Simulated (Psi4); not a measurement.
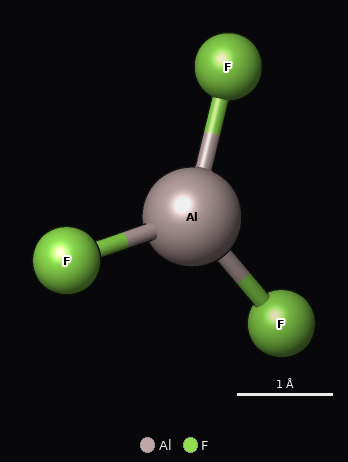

Fig. 1: The structure (ball-and-stick view, seen at a tilt). Sticks mark near contacts. Bond lengths as drawn: Al–F 1.63 Å.

Single-point calculation of AlF3

AlF3, computed with FNO-MP3/pcseg-1, RHF (Psi4 1.11).

The geometry comes from this level: GFN2-xTB.

### Input (alf3.py)
```python
import psi4

psi4.set_memory(1600000000)
psi4.set_num_threads(1)
psi4.core.set_output_file('run.log', False)

m = psi4.geometry("""
0 1
Al    -0.00037795    -0.00054802    -0.00238105
F      3.08184095    -0.05119268     0.02549241
F     -1.49579382     2.69473056    -0.03144504
F     -1.58566919    -2.64298986     0.00831479
units bohr
no_reorient
no_com
""")

options = {'basis': 'pcseg-1', 'reference': 'rhf', 'scf_type': 'disk_df', 'freeze_core': True, 'occ_tolerance': 0.0001, 'mp_type': 'conv'}
psi4.set_options(options)

e = psi4.energy("fno-mp3", molecule=m)
print(f'total energy {e:.8f} hartree = {e * 27.211386:.5f} eV')
```

Machine: 1 thread of Intel Xeon (Granite Rapids), 64 GiB of memory available, shared host.

Launch command:
```bash
python alf3.py
```

### The program's output
```
=> Loading Basis Set <=

    Name: PCSEG-1
    Role: ORBITAL
    Keyword: BASIS

         ---------------------------------------------------------
                                   SCF
                              RHF Reference
                        1 Threads,   1525 MiB Core
         ---------------------------------------------------------

  ==> Geometry <==

    Molecular point group: c1
    Full point group: C1

    Geometry (in Bohr), charge = 0, multiplicity = 1:

       Center              X                  Y                   Z               Mass
    ------------   -----------------  -----------------  -----------------  -----------------
         AL          -0.000377950000    -0.000548020000    -0.002381050000    26.981538530000
         F            3.081840950000    -0.051192680000     0.025492410000    18.998403162730
         F           -1.495793820000     2.694730560000    -0.031445040000    18.998403162730
         F           -1.585669190000    -2.642989860000     0.008314790000    18.998403162730

  Running in c1 symmetry.

  Rotational constants: A =      0.22238  B =      0.22233  C =      0.11118 [cm^-1]
  Rotational constants: A =   6666.79705  B =   6665.36876  C =   3333.04373 [MHz]
  Nuclear repulsion =  159.395255317177174

  Charge       = 0
  Multiplicity = 1
  Electrons    = 40
  Nalpha       = 20
  Nbeta        = 20

  ==> Algorithm <==

  SCF Algorithm Type is DISK_DF.
  DIIS enabled.
  MOM disabled.
  Fractional occupation disabled.
  Guess Type is SAD.
  Energy threshold   = 1.00e-08
  Density threshold  = 1.00e-08
  Integral threshold = 1.00e-12

  ==> Primary Basis <==

  Basis Set: PCSEG-1
    Blend: PCSEG-1
    Number of shells: 26
    Number of basis functions: 60
    Number of Cartesian functions: 64
    Spherical Harmonics?: true
    Max angular momentum: 2

   => Loading Basis Set <=

    Name: (PCSEG-1 AUX)
    Role: JKFIT
    Keyword: DF_BASIS_SCF

  ==> Integral Setup <==

  ==> DiskDFJK: Density-Fitted J/K Matrices <==

    J tasked:                  Yes
    K tasked:                  Yes
    wK tasked:                  No
    Integrals threads:           1
    Memory [MiB]:             1144
    Algorithm:                Core
    Integral Cache:           NONE
    Schwarz Cutoff:          1E-12
    Fitting Condition:       1E-10

   => Auxiliary Basis Set <=

  Basis Set: (PCSEG-1 AUX)
    Blend: DEF2-UNIVERSAL-JKFIT
    Number of shells: 113
    Number of basis functions: 359
    Number of Cartesian functions: 434
    Spherical Harmonics?: true
    Max angular momentum: 4

  Minimum eigenvalue in the overlap matrix is 3.5420832789E-02.
  Reciprocal condition number of the overlap matrix is 1.1535765674E-02.
    Using symmetric orthogonalization.

  ==> Pre-Iterations <==

  SCF Guess: Superposition of Atomic Densities via on-the-fly atomic UHF (no occupation information).

   -------------------------
    Irrep   Nso     Nmo
   -------------------------
     A         60      60
   -------------------------
    Total      60      60
   -------------------------

  ==> Iterations <==

                           Total Energy        Delta E     RMS |[F,P]|

   @DF-RHF iter SAD:  -538.88873534401569   -5.38889e+02   0.00000e+00
   @DF-RHF iter   1:  -540.22593356235961   -1.33720e+00   1.02285e-02 DIIS/ADIIS
   @DF-RHF iter   2:  -540.29927319832825   -7.33396e-02   7.07284e-03 DIIS/ADIIS
   @DF-RHF iter   3:  -540.35278826770821   -5.35151e-02   2.25637e-04 DIIS/ADIIS
   @DF-RHF iter   4:  -540.35290480176127   -1.16534e-04   3.46221e-05 DIIS
   @DF-RHF iter   5:  -540.35290901084409   -4.20908e-06   1.00829e-05 DIIS
   @DF-RHF iter   6:  -540.35290947491887   -4.64075e-07   1.72221e-06 DIIS
   @DF-RHF iter   7:  -540.35290948682905   -1.19102e-08   2.48392e-07 DIIS
   @DF-RHF iter   8:  -540.35290948692511   -9.60654e-11   1.17668e-07 DIIS
   @DF-RHF iter   9:  -540.35290948694546   -2.03499e-11   1.95430e-08 DIIS
   @DF-RHF iter  10:  -540.35290948694671   -1.25056e-12   3.21264e-09 DIIS
  Energy and wave function converged.

  ==> Post-Iterations <==

    Orbital Energies [Eh]
    ---------------------

    Doubly Occupied:

       1A    -58.562952     2A    -26.270629     3A    -26.270495
       4A    -26.270469     5A     -4.991509     6A     -3.317630
       7A     -3.316189     8A     -3.316176     9A     -1.595371
      10A     -1.582814    11A     -1.582650    12A     -0.742540
      13A     -0.698812    14A     -0.698722    15A     -0.676057
      16A     -0.667276    17A     -0.667219    18A     -0.657953
      19A     -0.657806    20A     -0.640619

    Virtual:

      21A      0.053645    22A      0.070339    23A      0.140468
      24A      0.140494    25A      0.251665    26A      0.334313
      27A      0.442637    28A      0.442835    29A      0.774313
      30A      0.774458    31A      0.925875    32A      1.099308
      33A      1.099440    34A      1.357701    35A      1.357801
      36A      1.366242    37A      1.405236    38A      1.405278
      39A      1.438947    40A      1.448753    41A      1.464206
      42A      1.464255    43A      2.297256    44A      2.297589
      45A      2.303604    46A      2.724547    47A      2.765891
      48A      2.766020    49A      2.769405    50A      2.769555
      51A      2.770476    52A      2.782058    53A      2.825686
      54A      2.936507    55A      2.936730    56A      2.995544
      57A      2.995708    58A      3.286861    59A      3.334518
      60A      3.335081

    Final Occupation by Irrep:
              A
    DOCC [    20 ]
    NA   [    20 ]
    NB   [    20 ]

  @DF-RHF Final Energy:  -540.35290948694671

   => Energetics <=

    Nuclear Repulsion Energy =            159.3952553171771740
    One-Electron Energy =               -1073.1285541875313356
    Two-Electron Energy =                 373.3803893834074756
    Total Energy =                       -540.3529094869466007

Computation Completed

Properties will be evaluated at   0.000000,   0.000000,   0.000000 [a0]

Properties computed using the SCF density matrix

 Multipole Moments:

 ------------------------------------------------------------------------------------
     Multipole            Electronic (a.u.)      Nuclear  (a.u.)        Total (a.u.)
 ------------------------------------------------------------------------------------

 L = 1.  Multiply by 2.5417464519 to convert [e a0] to [Debye]
 Dipole X            :          0.0003717           -0.0015119           -0.0011402
 Dipole Y            :          0.0005877           -0.0021921           -0.0016044
 Dipole Z            :          0.0033750           -0.0096942           -0.0063192
 Magnitude           :                                                    0.0066187

 ------------------------------------------------------------------------------------

	total time  =          1 seconds =       0.02 minutes
 MINTS: Wrapper to libmints.

   Calculation information:
      Number of threads:                 1
      Number of atoms:                   4
      Number of AO shells:              26
      Number of SO shells:              26
      Number of primitives:             61
      Number of atomic orbitals:        64
      Number of basis functions:        60

      Number of irreps:                  1
      Integral cutoff                 1.00e-12
      Number of functions per irrep: [  60 ]

 OEINTS: Overlap, kinetic, potential, dipole, and quadrupole integrals
         stored in file 35.

      Computing two-electron integrals...done
      Computed 1482025 non-zero two-electron integrals.
        Stored in file 33.

        *******************************************************
        *                                                     *
        *               Frozen Natural Orbitals               *
        *                                                     *
        *******************************************************

        ==> Transform (OV|OV) integrals <==

	Presorting SO-basis two-electron integrals.
	Sorting File: SO Ints (nn|nn) nbuckets = 1
	Constructing frozen core operators
	Starting first half-transformation.
	Sorting half-transformed integrals.
	First half integral transformation complete.
	Starting second half-transformation.
	Two-electron integral transformation complete.

        ==> Build MP2 amplitudes, OPDM, and NOs <==

        OS MP2 correlation energy:            -0.440522393096
        SS MP2 correlation energy:            -0.172937806143
        MP2 correlation energy:               -0.613460199239
      * MP2 total energy:                   -540.966369686186

        Cutoff for significant NO occupancy: 1.000e-04

        No. virtuals per irrep (original):  [  40 ]
        No. virtuals per irrep (truncated): [  38 ]

        Retaining 38 of 40 virtual orbitals.

	total time  =          0 seconds =       0.00 minutes

        ==> Transform all two-electron integrals <==

	Presorting SO-basis two-electron integrals.
	Sorting File: SO Ints (nn|nn) nbuckets = 1
	Constructing frozen core operators
	Starting first half-transformation.
	Sorting half-transformed integrals.
	First half integral transformation complete.
	Starting second half-transformation.
	Two-electron integral transformation complete.

	total time  =          0 seconds =       0.00 minutes

        **********************************************************
        *                                                        *
        *                   CCSD Integral Sort                   *
        *                                                        *
        **********************************************************

        CC integral sort will use                     25.13 mb

        Number of (ab|cd) temporary files:                2
        Number of (ab|ci) temporary files:                3
        Starting temporary file number:                 270

        Initial sort........done.

        Sort (IJ|KL)........done.
        Sort (IJ|KA) 1/2....done.
        Sort (IJ|KA) 2/2....done.
        Sort (IA|JB)........done.
        Sort (IJ|AB)........done.
        Sort (IA|BC) 1/3....done.
        Sort (IA|BC) 2/3....done.
        Sort (IA|BC) 3/3....done.
        Sort (AB|CD) 1/2....done.
        Sort (AB|CD) 2/2....done.

	total time  =          0 seconds =       0.00 minutes

        *****************************************************
        *                                                   *
        *                        MP3                        *
        *                                                   *
        *****************************************************

  ==> Input parameters <==

        Freeze core orbitals?                 yes
        Use frozen natural orbitals?          yes
        r_convergence:                  1.000e-07
        e_convergence:                  1.000e-06
        Number of DIIS vectors:                 8
        Number of frozen core orbitals:         8
        Number of active occupied orbitals:    12
        Number of active virtual orbitals:     38
        Number of frozen virtual orbitals:      2

  ==> Memory <==

        available memory =                           1525.88 mb
        minimum memory requirements for QCISD =         4.80 mb
        (T) algorithm:                                  3.74 mb (low-memory)
        memory requirements for QCISD(T) =              3.74 mb

  ==> Define tiling <==

        v(ab,cd) diagrams will be evaluated in   1 blocks.
        v(ab,ci) diagrams will be evaluated in   1 blocks over ov2.
        v(ab,ci) diagrams will be evaluated in   1 blocks over ov.

  Allocate cpu memory (     9.82 mb).....done.
  Initialize cpu memory..................done.

  ==>   MP3   <==

        1st-order doubles amplitudes...............done.
        MP2 energy.................................done.
        MP3 energy.................................done.

        OS MP2 FNO correction:               -0.000426390398
        SS MP2 FNO correction:               -0.000116935971
        MP2 FNO correction:                  -0.000543326370

        OS MP2 correlation energy:            -0.440522393096
        SS MP2 correlation energy:            -0.172937806143
        MP2 correlation energy:               -0.613460199239
      * MP2 total energy:                   -540.966369686186

        OS MP2.5 correlation energy:          -0.444068112894
        SS MP2.5 correlation energy:          -0.162788204825
        MP2.5 correlation energy:             -0.606856317719
      * MP2.5 total energy:                 -540.959765804665

        OS MP3 correlation energy:            -0.447613832692
        SS MP3 correlation energy:            -0.152638603507
        MP3 correlation energy:               -0.600252436198
      * MP3 total energy:                   -540.953161923145

	total time  =          0 seconds =       0.00 minutes

        ==> Resort (ov|vv) integrals for low-memory (T) computation <==

	total time  =          0 seconds =       0.00 minutes
```

### Standard output
```
total energy -540.95316192 hartree = -14720.08530 eV
```

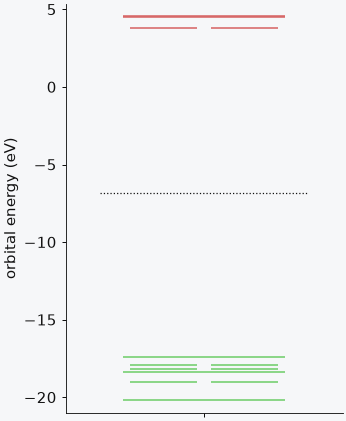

Fig. 2: Orbital energies near the frontier (SCF reference); the dotted line parts filled from empty levels, and levels within 0.02 eV of each other stand side by side. Highest filled −17.43 eV, lowest empty 3.82 eV, 21.25 eV apart.

### Results in brief

| quantity | value |
| --- | --- |
| outcome | converged |
| total energy | −540.953162 hartree |
| SCF energy | −540.352909 hartree |
| MP2 energy | −540.966370 hartree |
| correlation energy | −0.600252 hartree |
| basis functions | 60 |
| HOMO of the SCF reference | −17.43 eV |
| LUMO of the SCF reference | 3.82 eV |
| wall time | 2.4 s |
| peak memory | 0.3 GiB |
